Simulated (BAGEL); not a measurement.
# singlet CH5AsB+: levels of theory compared

Aim: a comparison of 5 runs (HF/STO-3G, HF/3-21G, HF/6-31G*, HF/cc-pVDZ, RI-MP2/cc-pVDZ) of singlet CH5AsB+. 

Program for the calculation: BAGEL 1.2.2.

24 further runs of the same task are left out: 3 that didn't finish, 21 set aside as unsound or not needed.

## Step 1: The system as given

CH5AsB+ has 8 atoms, charge +1, and is taken as a singlet. SMILES of the parent species: `[CH2]B[AsH2]`. Geometry: a GFN2-xTB relaxation, a rough one for these elements and not checked as a minimum. This is one conformer, not always the lowest. That shape belongs to the parent species and isn't relaxed for this state.

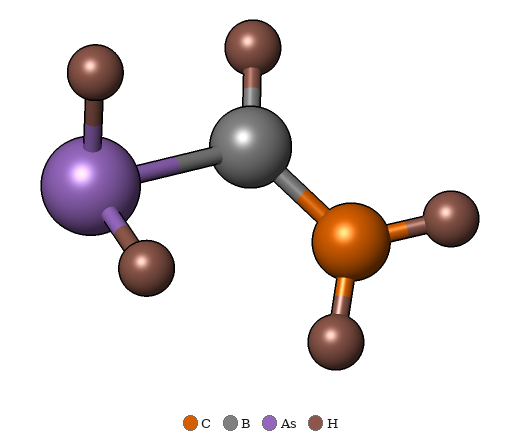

The structure, seen from a chosen angle (carbon orange, boron grey, arsenic purple, hydrogen brown).

## Step 2: The energy at HF/STO-3G (density fitting with qzvpp-jkfit) (run 1)

Input file input.json:

```json
{ "bagel": [

{
  "title": "molecule",
  "basis": "sto-3g",
  "df_basis": "qzvpp-jkfit",
  "angstrom": true,
  "geometry": [
    { "atom": "C", "xyz": [      -0.521360,       0.998320,      -0.757340 ] },
    { "atom": "B", "xyz": [      -0.619880,       0.142980,       0.417470 ] },
    { "atom": "As", "xyz": [       0.398950,      -1.618990,       0.370340 ] },
    { "atom": "H", "xyz": [      -0.296260,       0.639760,      -1.754510 ] },
    { "atom": "H", "xyz": [      -0.572310,       2.077980,      -0.714280 ] },
    { "atom": "H", "xyz": [      -1.187960,       0.377220,       1.416660 ] },
    { "atom": "H", "xyz": [       1.272720,      -1.381050,       1.568210 ] },
    { "atom": "H", "xyz": [       1.526080,      -1.236210,      -0.546540 ] }
  ]
},

{ "title": "hf", "charge": 1 },

{ "title": "print", "file": "orbitals.molden", "orbitals": true }

]}
```

The run is started by

```sh
$ BAGEL_NUM_THREADS=1 BAGEL input.json > input.out
```

What it wrote:

```text
* using 1 threads per process

  ===============================================================
  ===============================================================

  *** Geometry ***

  { "atom" : "C", "xyz" : [     -0.985228,      1.886551,     -1.431165 ] },
  { "atom" : "B", "xyz" : [     -1.171403,      0.270193,      0.788904 ] },
  { "atom" : "As", "xyz" : [      0.753906,     -3.059448,      0.699841 ] },
[... 4 lines of this table left out ...]
  { "atom" : "H", "xyz" : [      2.883873,     -2.336098,     -1.032811 ] },

  Number of auxiliary basis functions:      506

  Since a DF basis is specified, we compute 2- and 3-index integrals:
    o Being stored without compression. Storage requirement is 0.004 GB

  Number of basis functions:       33
  Number of electrons      :       49

    * METHOD: MOLECULE                             0.21

  *** RHF ***

  === Nuclear Repulsion ===
   145.6833967713

      * DIIS with orbital gradients will be used.

  === RHF iteration (sto-3g) ===
      0      -2273.57322125          0.01335977           0.03
      1      -2273.62445644          0.00838127           0.03
      2      -2273.65004810          0.00165796           0.03
[... 13 lines of this table left out ...]
     16      -2273.65170556          0.00000001           0.03
    * SCF iteration converged.

    * Permanent dipole moment:
           (    0.263426,    -1.850818,     0.898960) a.u.

    * METHOD: HF                                   0.58

    * METHOD: PRINT                                0.00

  ===============================================================
```

Run time: 0.93 s. Hardware: 1 thread of Arm Neoverse V1, shared host.

## Step 3: The energy at HF/3-21G (density fitting with qzvpp-jkfit) (run 2)

Input file hf.json:

```json
{ "bagel" : [

{
  "title" : "molecule",
  "basis" : "3-21g",
  "df_basis" : "qzvpp-jkfit",
  "angstrom" : true,
  "geometry" : [
    { "atom" : "C", "xyz" : [   -0.521360,    0.998320,   -0.757340 ] },
    { "atom" : "B", "xyz" : [   -0.619880,    0.142980,    0.417470 ] },
    { "atom" : "As", "xyz" : [    0.398950,   -1.618990,    0.370340 ] },
    { "atom" : "H", "xyz" : [   -0.296260,    0.639760,   -1.754510 ] },
    { "atom" : "H", "xyz" : [   -0.572310,    2.077980,   -0.714280 ] },
    { "atom" : "H", "xyz" : [   -1.187960,    0.377220,    1.416660 ] },
    { "atom" : "H", "xyz" : [    1.272720,   -1.381050,    1.568210 ] },
    { "atom" : "H", "xyz" : [    1.526080,   -1.236210,   -0.546540 ] }
  ]
},
{
  "title" : "hf",
  "charge" : 1
},
{
  "title" : "print",
  "file" : "orbitals.molden",
  "orbitals" : true
}

]}
```

The run is started by

```sh
$ BAGEL_NUM_THREADS=1 BAGEL hf.json > hf.out
```

What it wrote:

```text
* using 1 threads per process

  ===============================================================
  ===============================================================

  *** Geometry ***

  { "atom" : "C", "xyz" : [     -0.985228,      1.886551,     -1.431165 ] },
  { "atom" : "B", "xyz" : [     -1.171403,      0.270193,      0.788904 ] },
  { "atom" : "As", "xyz" : [      0.753906,     -3.059448,      0.699841 ] },
[... 4 lines of this table left out ...]
  { "atom" : "H", "xyz" : [      2.883873,     -2.336098,     -1.032811 ] },

  Number of auxiliary basis functions:      506

  Since a DF basis is specified, we compute 2- and 3-index integrals:
    o Being stored without compression. Storage requirement is 0.010 GB

  Number of basis functions:       50
  Number of electrons      :       49

    * METHOD: MOLECULE                             0.21

  *** RHF ***

  === Nuclear Repulsion ===
   145.6833967713

      * DIIS with orbital gradients will be used.

  === RHF iteration (3-21g) ===
      0      -2287.99481840          0.01885275           0.05
      1      -2288.08304145          0.01401496           0.04
      2      -2288.13286921          0.00274329           0.04
[... 14 lines of this table left out ...]
     17      -2288.14005658          0.00000001           0.04
    * SCF iteration converged.

    * Permanent dipole moment:
           (    0.416785,    -1.886077,     0.942320) a.u.

    * METHOD: HF                                   0.89

    * METHOD: PRINT                                0.01

  ===============================================================
```

It took 1.2 s on 1 thread of Arm Neoverse V1, shared host.

Runs 3 to 4 aren't shown in full; the table further down has their settings and results.

## Step 4: A single-point energy at RI-MP2/cc-pVDZ (density fitting with qzvpp-jkfit) (run 5)

Input file input.json:

```json
{ "bagel": [

{
  "title": "molecule",
  "basis": "cc-pvdz.json",
  "df_basis": "qzvpp-jkfit",
  "angstrom": "true",
  "geometry": [
    { "atom": "C", "xyz": [   -0.521360,    0.998320,   -0.757340 ] },
    { "atom": "B", "xyz": [   -0.619880,    0.142980,    0.417470 ] },
    { "atom": "As", "xyz": [    0.398950,   -1.618990,    0.370340 ] },
    { "atom": "H", "xyz": [   -0.296260,    0.639760,   -1.754510 ] },
    { "atom": "H", "xyz": [   -0.572310,    2.077980,   -0.714280 ] },
    { "atom": "H", "xyz": [   -1.187960,    0.377220,    1.416660 ] },
    { "atom": "H", "xyz": [    1.272720,   -1.381050,    1.568210 ] },
    { "atom": "H", "xyz": [    1.526080,   -1.236210,   -0.546540 ] }
  ]
},
{ "title": "hf", "charge": 1 },
{ "title": "mp2", "charge": 1, "ncore": 11 }

]}
```

The basis set cc-pVDZ is read from a file made from the Basis Set Exchange's data (not shown).

The run is started by

```sh
$ BAGEL_NUM_THREADS=1 BAGEL input.json > input.out
```

What it wrote:

```text
* using 1 threads per process

  ===============================================================
  ===============================================================

  *** Geometry ***

  { "atom" : "C", "xyz" : [     -0.985228,      1.886551,     -1.431165 ] },
  { "atom" : "B", "xyz" : [     -1.171403,      0.270193,      0.788904 ] },
  { "atom" : "As", "xyz" : [      0.753906,     -3.059448,      0.699841 ] },
[... 4 lines of this table left out ...]
  { "atom" : "H", "xyz" : [      2.883873,     -2.336098,     -1.032811 ] },

[... 23 lines left out ...]
    * SCF iteration converged.
[... 1 line left out ...]
    * Permanent dipole moment:
[... 2 lines left out ...]
    * METHOD: HF                                   1.47

  *** RHF ***

  === Nuclear Repulsion ===
   145.6833967713

      * DIIS with orbital gradients will be used.

  === RHF iteration (cc-pvdz.json) ===
      0      -2299.26274868          0.00000001           0.07
    * SCF iteration converged.

    * Permanent dipole moment:
           (    0.532375,    -1.981933,     0.937377) a.u.

  === DF-MP2 calculation ===

    * freezing 11 orbitals
    * 3-index integral transformation done
    * assembly done

      MP2 correlation energy:   -0.3323820524      0.04

      MP2 total energy:       -2299.5951307344

    * METHOD: MP2                                  0.20

  ===============================================================
```

It took 2.1 s on 1 thread of Arm Neoverse V1, shared host; peak memory 0.12 GiB.

## Step 5: Overview of the runs

| run | level | frozen core orbitals | energy (Eh) | HOMO energy (eV) | LUMO energy (eV) | HOMO–LUMO gap (eV) | wall time |
| --- | --- | --- | --- | --- | --- | --- | --- |
| 1 | HF/STO-3G (density fitting with qzvpp-jkfit) | – | -2273.651706 | -13.71 | -5.66 | 8.05 | 0.93 s |
| 2 | HF/3-21G (density fitting with qzvpp-jkfit) | – | -2288.140057 | -15.34 | -7.37 | 7.96 | 1.2 s |
| 3 | HF/6-31G* (density fitting with qzvpp-jkfit, spherical functions) | – | -2298.987659 | -15.26 | -7.19 | 8.07 | 1.8 s |
| 4 | HF/cc-pVDZ (density fitting with qzvpp-jkfit) | – | -2299.262749 | -15.30 | -7.24 | 8.06 | 1.9 s |
| 5 | RI-MP2/cc-pVDZ (density fitting with qzvpp-jkfit) | 11 | -2299.595131 | – | – | – | 2.1 s |

## Step 6: What came out

| quantity | value |
| --- | --- |
| run 5: total energy | -2299.59513 Eh |
| run 5: correlation energy (11 core orbitals frozen) | -332.4 mEh |

What this shows: Over runs 1, 2, 3, 4 the HOMO–LUMO gap runs from 7.96 eV (HF/3-21G) to 8.07 eV (HF/6-31G*). In run 1 the basis is minimal, so the values are rough. All runs together took 8 s, the longest 2.1 s.
